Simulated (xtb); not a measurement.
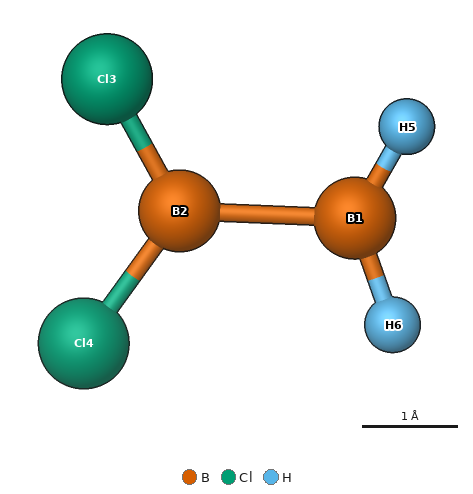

*The input geometry (ball-and-stick view, seen on its broad side; atoms are numbered from 1 in the order of the input).*

# Geometry relaxation, with input and output: B₂H₂Cl₂ (part 1 of 4)

- system: B₂H₂Cl₂, SMILES BB(Cl)Cl
- method: GFN0-xTB (xtb 6.7.1)

**Input (geom.xyz)**
```
6

B     -0.973900     0.155550     0.351970
B      0.745170    -0.191940    -0.222210
Cl     1.883000    -0.608120     0.805430
Cl     1.227790    -0.117220    -1.884120
H     -1.154250     0.133680     1.460780
H     -1.681170     0.493820    -0.547100
```

**File .CHRG**
```
0
```

**File .UHF**
```
0
```

Launched with:
```bash
xtb geom.xyz --gfn 0 --opt extreme > out.txt
```

**Output**
```
* xtb version 6.7.1
   ID    Z sym.   atoms
    1    5 B      1, 2
    2   17 Cl     3, 4
    3    1 H      5, 6

           -------------------------------------------------
          |                Calculation Setup                |
           -------------------------------------------------

          program call               : xtb geom.xyz --gfn 0 --opt extreme
          coordinate file            : geom.xyz
          omp threads                :                     1

           -------------------------------------------------
          |                 G F N 0 - x T B                 |
           -------------------------------------------------

      * Hamiltonian:
        H0-scaling (s, p, d)           2.000000    2.486800    2.270000
        zeta-weighting                 1.000000
      * Dispersion:
        s8                             2.850000
        a1                             0.800000
        a2                             4.600000
        s9                             0.000000
      * Repulsion:
        kExp                           1.500000
        rExp                           1.000000
      * Coulomb:
        alpha                          0.000000
        third order                    atomic
        anisotropic                    false
      * Polar bond correction:
        rad-shift                      0.053700
        strength                      -0.012900
        en-exp                         3.484700
        en-scale                       0.509700

          ...................................................
          :                      SETUP                      :
          :.................................................:
          :  # basis functions                  32          :
          :  # atomic orbitals                  30          :
          :  # shells                           14          :
          :  # electrons                        22          :
          :  electronic temp.          300.0000000     K    :
          :  accuracy                    1.0000000          :
          :  -> integral cutoff          0.2500000E+02      :
          :  -> integral neglect         0.1000000E-07      :
          ...................................................
  Checking positiv definite overlap ...  done.

         #    Occupation            Energy/Eh            Energy/eV
      -------------------------------------------------------------
         1        2.0000           -0.9722740             -26.4569
       ...           ...                  ...                  ...
         5        2.0000           -0.4981520             -13.5554
         6        2.0000           -0.4813451             -13.0981
         7        2.0000           -0.4755497             -12.9404
         8        2.0000           -0.4725945             -12.8600
         9        2.0000           -0.4482815             -12.1984
        10        2.0000           -0.4326457             -11.7729
        11        2.0000           -0.3687788             -10.0350 (HOMO)
        12                         -0.2789707              -7.5912 (LUMO)
        13                         -0.2066531              -5.6233
        14                         -0.1585551              -4.3145
        15                         -0.1181831              -3.2159
        16                         -0.1013115              -2.7568
       ...                                ...                  ...
        30                          0.6319224              17.1955
      -------------------------------------------------------------
                  HL-Gap            0.0898081 Eh            2.4438 eV
             Fermi-level            0.0000000 Eh            0.0000 eV

 EHT (total)                   0 d,  0 h,  0 min,  0.012 sec
 EHT setup                      ...        0 min,  0.000 sec (  0.724%)
 Coordination number            ...        0 min,  0.000 sec (  0.260%)
 EEQ model density              ...        0 min,  0.000 sec (  0.394%)
 D4 Dispersion                  ...        0 min,  0.000 sec (  1.147%)
 Integral evaluation            ...        0 min,  0.007 sec ( 55.053%)
 Cholesky factorization         ...        0 min,  0.000 sec (  0.719%)
 Zeroth order Hamiltonian       ...        0 min,  0.000 sec (  3.453%)
 Gradient calculation           ...        0 min,  0.005 sec ( 36.696%)

         :::::::::::::::::::::::::::::::::::::::::::::::::::::
         ::                     SUMMARY                     ::
         :::::::::::::::::::::::::::::::::::::::::::::::::::::
         :: total energy             -12.312166337987 Eh    ::
         :: gradient norm              0.139896914388 Eh/a0 ::
         :: HOMO-LUMO gap              2.443803690269 eV    ::
         ::.................................................::
         :: H0 energy                -12.372293760251 Eh    ::
         :: repulsion energy           0.075305206623 Eh    ::
         :: electrostat energy        -0.013752339497 Eh    ::
         :: -> Gsolv                   0.000000000000 Eh    ::
         ::    -> Gsasa                0.000000000000 Eh    ::
         ::    -> Gshift               0.000000000000 Eh    ::
         :: dispersion energy         -0.001425444862 Eh    ::
         :: short-range corr.          0.000000000000 Eh    ::
         :: add. restraining           0.000000000000 Eh    ::
         :: total charge               0.000000000000 e     ::
         :::::::::::::::::::::::::::::::::::::::::::::::::::::

      -----------------------------------------------------------
     |                   =====================                   |
     |                        A N C O P T                        |
     |                   =====================                   |
     |               Approximate Normal Coordinate               |
     |                Rational Function Optimizer                |
      -----------------------------------------------------------
      -----------------------------------------------------------
     |                   =====================                   |
     |                        A N C O P T                        |
     |                   =====================                   |
     |               Approximate Normal Coordinate               |
     |                Rational Function Optimizer                |
      -----------------------------------------------------------

          ...................................................
          :                      SETUP                      :
          :.................................................:
          :   optimization level           extreme          :
          :   max. optcycles                   200          :
          :   ANC micro-cycles                  20          :
          :   degrees of freedom                12          :
          :.................................................:
          :   RF solver                   davidson          :
          :   write xtbopt.log                true          :
          :   linear?                        false          :
          :   energy convergence         0.5000000E-07 Eh   :
          :   grad. convergence          0.5000000E-04 Eh/α :
          :   maxmium RF displ.          1.0000000          :
          :   Hlow (freq-cutoff)         0.1000000E-01      :
          :   Hmax (freq-cutoff)         5.0000000          :
          :   S6 in model hess.         20.0000000          :
          ...................................................

generating ANC from exact Hessian ...
Using Lindh-Hessian (1995)
 Shifting diagonal of input Hessian by    7.7407171020702336E-003
 Lowest  eigenvalues of input Hessian
    0.000000    0.000000    0.000000    0.000000    0.000000    0.000000
    0.010000    0.011456    0.016828    0.018575    0.037111    0.048899
    0.130130    0.225431    0.542046    0.951121    1.032665    1.778489
 Highest eigenvalues
    0.130130    0.225431    0.542046    0.951121    1.032665    1.778489

........................................................................
.............................. CYCLE    1 ..............................
........................................................................
     Diagonalization            ...        0 min,  0.000 sec
 * total energy  :   -12.3121663 Eh     change        0.0000000E+00 Eh
   gradient norm :     0.1398967 Eh/α   predicted     0.0000000E+00 (   0.00%)
   displ. norm   :     0.3452848 α      lambda       -0.2495432E-01
   maximum displ.:     0.2251460 α      in ANC's #7, #5, #4, ...

........................................................................
.............................. CYCLE    2 ..............................
........................................................................
     Diagonalization            ...        0 min,  0.000 sec
 * total energy  :   -12.3299587 Eh     change       -0.1779239E-01 Eh
   gradient norm :     0.0801889 Eh/α   predicted    -0.1396472E-01 ( -21.51%)
   displ. norm   :     0.5464143 α      lambda       -0.2435371E-01
   maximum displ.:     0.3150590 α      in ANC's #4, #7, #3, ...

........................................................................
.............................. CYCLE    3 ..............................
........................................................................
     Diagonalization            ...        0 min,  0.000 sec
 * total energy  :   -12.3325011 Eh     change       -0.2542379E-02 Eh
   gradient norm :     0.0572479 Eh/α   predicted    -0.1581248E-01 ( 521.96%)
   displ. norm   :     0.3239218 α      lambda       -0.1290197E-01
   maximum displ.:     0.2645760 α      in ANC's #4, #7, #1, ...

........................................................................
.............................. CYCLE    4 ..............................
........................................................................
     Diagonalization            ...        0 min,  0.000 sec
 * total energy  :   -12.3386563 Eh     change       -0.6155173E-02 Eh
   gradient norm :     0.0179433 Eh/α   predicted    -0.7127855E-02 (  15.80%)
   displ. norm   :     0.1185192 α      lambda       -0.7305288E-03
   maximum displ.:     0.0693487 α      in ANC's #5, #4, #3, ...

........................................................................
.............................. CYCLE    5 ..............................
........................................................................
     Diagonalization            ...        0 min,  0.000 sec
 * total energy  :   -12.3388360 Eh     change       -0.1797637E-03 Eh
   gradient norm :     0.0169410 Eh/α   predicted    -0.3703970E-03 ( 106.05%)
   displ. norm   :     0.0521471 α      lambda       -0.5750205E-03
   maximum displ.:     0.0250783 α      in ANC's #5, #4, #8, ...

........................................................................
.............................. CYCLE    6 ..............................
........................................................................
     Diagonalization            ...        0 min,  0.000 sec
 * total energy  :   -12.3391627 Eh     change       -0.3266358E-03 Eh
   gradient norm :     0.0096491 Eh/α   predicted    -0.2882903E-03 ( -11.74%)
   displ. norm   :     0.0730378 α      lambda       -0.2807686E-03
   maximum displ.:     0.0396135 α      in ANC's #2, #5, #6, ...

........................................................................
.............................. CYCLE    7 ..............................
........................................................................
     Diagonalization            ...        0 min,  0.004 sec
 * total energy  :   -12.3392888 Eh     change       -0.1260816E-03 Eh
   gradient norm :     0.0063102 Eh/α   predicted    -0.1411333E-03 (  11.94%)
   displ. norm   :     0.0412825 α      lambda       -0.1044121E-03
   maximum displ.:     0.0309720 α      in ANC's #2, #1, #5, ...

........................................................................
.............................. CYCLE    8 ..............................
........................................................................
     Diagonalization            ...        0 min,  0.000 sec
 * total energy  :   -12.3393517 Eh     change       -0.6295067E-04 Eh
   gradient norm :     0.0042758 Eh/α   predicted    -0.5229351E-04 ( -16.93%)
   displ. norm   :     0.0288551 α      lambda       -0.5229838E-04
   maximum displ.:     0.0194951 α      in ANC's #2, #5, #12, ...

........................................................................
.............................. CYCLE    9 ..............................
........................................................................
     Diagonalization            ...        0 min,  0.000 sec
 * total energy  :   -12.3393781 Eh     change       -0.2636674E-04 Eh
   gradient norm :     0.0029283 Eh/α   predicted    -0.2617024E-04 (  -0.75%)
   displ. norm   :     0.0142101 α      lambda       -0.2495742E-04
   maximum displ.:     0.0100542 α      in ANC's #2, #12, #11, ...

........................................................................
.............................. CYCLE   10 ..............................
........................................................................
     Diagonalization            ...        0 min,  0.000 sec
 * total energy  :   -12.3393959 Eh     change       -0.1785724E-04 Eh
   gradient norm :     0.0017217 Eh/α   predicted    -0.1248174E-04 ( -30.10%)
   displ. norm   :     0.0228950 α      lambda       -0.1695359E-04
   maximum displ.:     0.0105676 α      in ANC's #6, #7, #5, ...

........................................................................
.............................. CYCLE   11 ..............................
........................................................................
     Diagonalization            ...        0 min,  0.000 sec
 * total energy  :   -12.3394049 Eh     change       -0.9004340E-05 Eh
   gradient norm :     0.0006903 Eh/α   predicted    -0.8478009E-05 (  -5.85%)
   displ. norm   :     0.0064799 α      lambda       -0.2011854E-05
   maximum displ.:     0.0037638 α      in ANC's #3, #1, #7, ...

........................................................................
.............................. CYCLE   12 ..............................
........................................................................
     Diagonalization            ...        0 min,  0.001 sec
 * total energy  :   -12.3394065 Eh     change       -0.1580383E-05 Eh
   gradient norm :     0.0002283 Eh/α   predicted    -0.1005180E-05 ( -36.40%)
   displ. norm   :     0.0042804 α      lambda       -0.1696653E-06
   maximum displ.:     0.0034447 α      in ANC's #1, #3, #2, ...

........................................................................
.............................. CYCLE   13 ..............................
........................................................................
     Diagonalization            ...        0 min,  0.000 sec
 * total energy  :   -12.3394067 Eh     change       -0.1907716E-06 Eh
   gradient norm :     0.0000712 Eh/α   predicted    -0.8543414E-07 ( -55.22%)
   displ. norm   :     0.0119645 α      lambda       -0.2401147E-06
   maximum displ.:     0.0106933 α      in ANC's #1, #2, #3, ...
```

Time and hardware: the xtb run behind this (6 atoms in its input) took 0.39 s of wall time on one thread of Intel Xeon at 2.5 GHz (Skylake/Cascade Lake). The host was shared with other jobs.
